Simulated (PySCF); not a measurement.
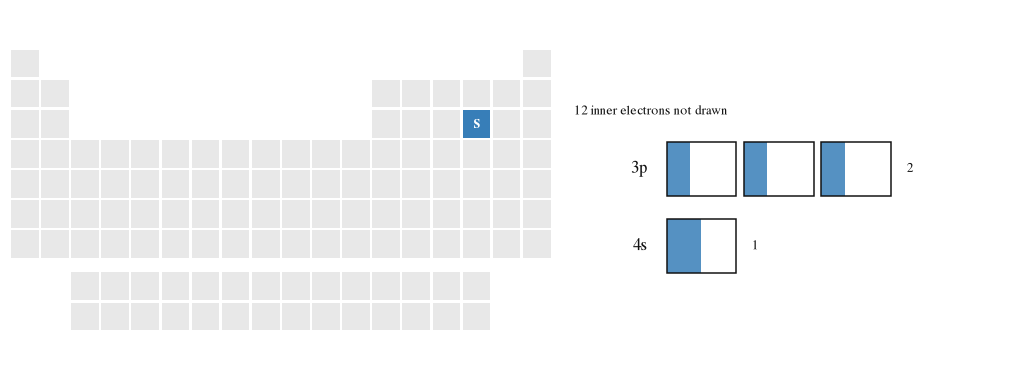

**Figure 1.** Left, the place of sulfur in the periodic table; right, the outer shells of the nominal configuration: a box for each of the 2l + 1 orbitals, shaded by the share of the shell that is filled, with the electron count at the right.

**Atomic calculation for S⁺**

S⁺, configuration 1s2 2s2 2p6 3s2 3p2 4s1, multiplicity 4. Computed at this level: unrestricted wB97M-V, aug-cc-pV(Q+d)Z, non-relativistic, point nucleus (PySCF).

### The program's output (extracts)
```
damping factor = 0
level_shift factor = 0
DIIS = <class 'pyscf.scf.diis.CDIIS'>
diis_start_cycle = 1
diis_space = 10
diis_damp = 0
SCF conv_tol = 1e-09
SCF conv_tol_grad = None
number electrons alpha = 9  beta = 6
XC functionals = WB97M_V
    N. Mardirossian and M. Head-Gordon.,  J. Chem. Phys. 144, 214110 (2016)
NLC functional = WB97M_V
cycle= 1 E= -397.22739012466  delta_E= -0.00399  |g|= 0.0171  |ddm|= 0.838
cycle= 2 E= -397.22755803119  delta_E= -0.000168  |g|= 0.00444  |ddm|= 0.147
cycle= 3 E= -397.227577651581  delta_E= -1.96e-05  |g|= 0.00146  |ddm|= 0.0315
cycle= 4 E= -397.227582799593  delta_E= -5.15e-06  |g|= 0.000474  |ddm|= 0.0186
cycle= 5 E= -397.227585055369  delta_E= -2.26e-06  |g|= 0.000473  |ddm|= 0.00413
cycle= 6 E= -397.22758399827  delta_E= 1.06e-06  |g|= 0.000466  |ddm|= 0.00152
cycle= 7 E= -397.227555198795  delta_E= 2.88e-05  |g|= 0.000335  |ddm|= 0.0543
cycle= 8 E= -397.227550075335  delta_E= 5.12e-06  |g|= 0.000308  |ddm|= 0.0165
cycle= 9 E= -397.227543743818  delta_E= 6.33e-06  |g|= 9.96e-05  |ddm|= 0.0387
cycle= 10 E= -397.227543088237  delta_E= 6.56e-07  |g|= 8.64e-05  |ddm|= 0.0156
cycle= 11 E= -397.227543080876  delta_E= 7.36e-09  |g|= 1.2e-05  |ddm|= 0.00373
cycle= 12 E= -397.227543081442  delta_E= -5.66e-10  |g|= 1.96e-05  |ddm|= 0.000333
converged SCF energy = -397.227543081442  <S^2> = 3.751832  2S+1 = 4.0009159
```

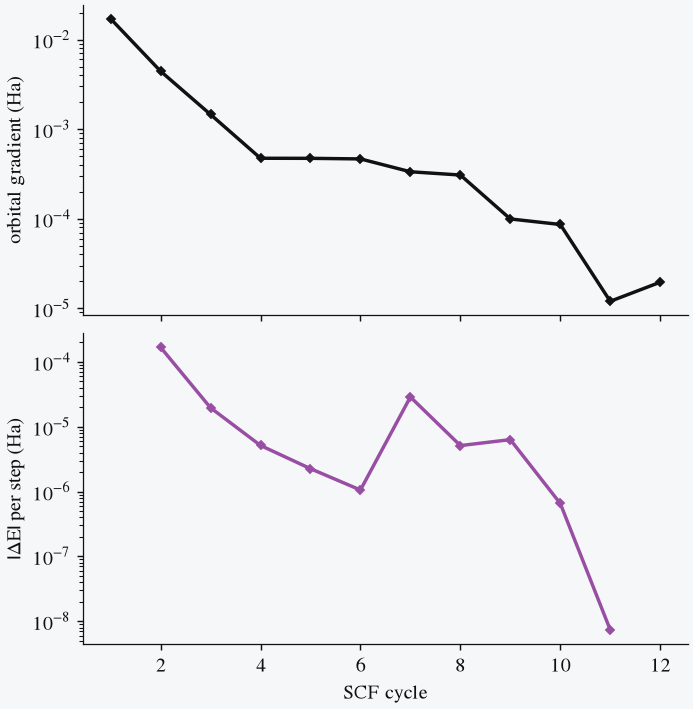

**Figure 2.** Convergence: orbital gradient and change of the energy from step to step (the smallest changes aren't drawn) against the SCF cycle. The residual falls almost steadily, with no more than small rises or pauses. It goes from 0.017 to 2.0×10⁻⁵ in 12 steps.

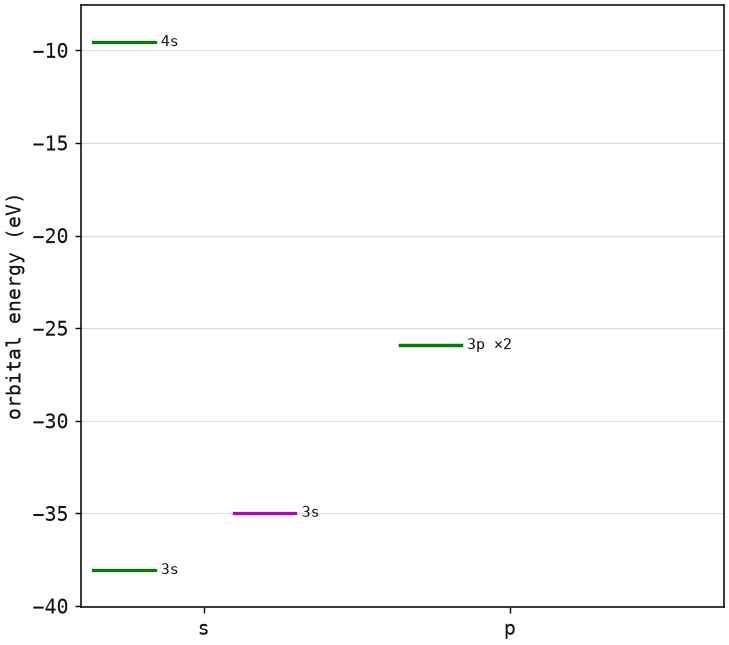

**Figure 3.** Orbital energies of the mean field, from the top down to −38.1 eV, by angular momentum, α spin at the left of each column and β at the right; ×n counts the orbitals under one label. Empty levels that the record names by l alone aren't drawn. The highest filled orbital is 4s α at −9.56 eV, the lowest empty one p α at −18.0 eV.

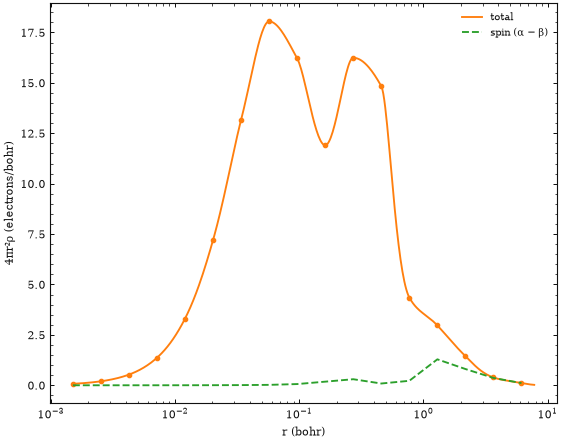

**Figure 4.** Spherically averaged radial density 4πr²ρ of the mean field and its spin part; markers are the stored points, which are sparse, and the line is a monotone interpolation between them. The largest stored value is 18.0 electrons/bohr at r = 0.057 bohr. Root-mean-square radii of the shells: 1s 0.113, 2p 0.494, 2s 0.521, 3s 1.71, 3p 1.94, 4s 4.62 bohr.

### Input
```python
from pyscf import gto, scf, dft, mp, cc
import basis_set_exchange as bse
mol = gto.M(atom="S 0 0 0", charge=1, spin=3, symmetry="D2h",
            basis=gto.basis.parse(bse.get_basis("aug-cc-pV(Q+d)Z", elements=["S"], fmt="nwchem")))
mf = dft.UKS(mol, xc="WB97M_V")
mf.irrep_nelec = {'Ag': (4, 3), 'B1u': (2, 1), 'B2u': (2, 1), 'B3u': (1, 1)}
mf.kernel()
```

The script is an equivalent of what the driver set up; the driver started from orbitals of its own, so the log can be shorter than this script's would be, and it computed the properties (radii, ⟨L²⟩, response) afterwards. It held the occupations shell by shell, which the script's counts by irreducible representation don't always enforce.

### Results in brief

- outcome: converged
- total energy: −397.227543 hartree
- kinetic energy: 396.246970 hartree
- ⟨S²⟩: 3.752
- ⟨L²⟩: 2.06
- SCF iterations: 12
- hardware: 1 CPU thread, shared host
- CPU time: 51 s (integrals apart)

### Remarks

The driver held the occupations shell by shell, and empty p levels lie below the filled 4s. This is not the ground configuration of the species. To bear in mind: unstable response matrix: no polarizability.
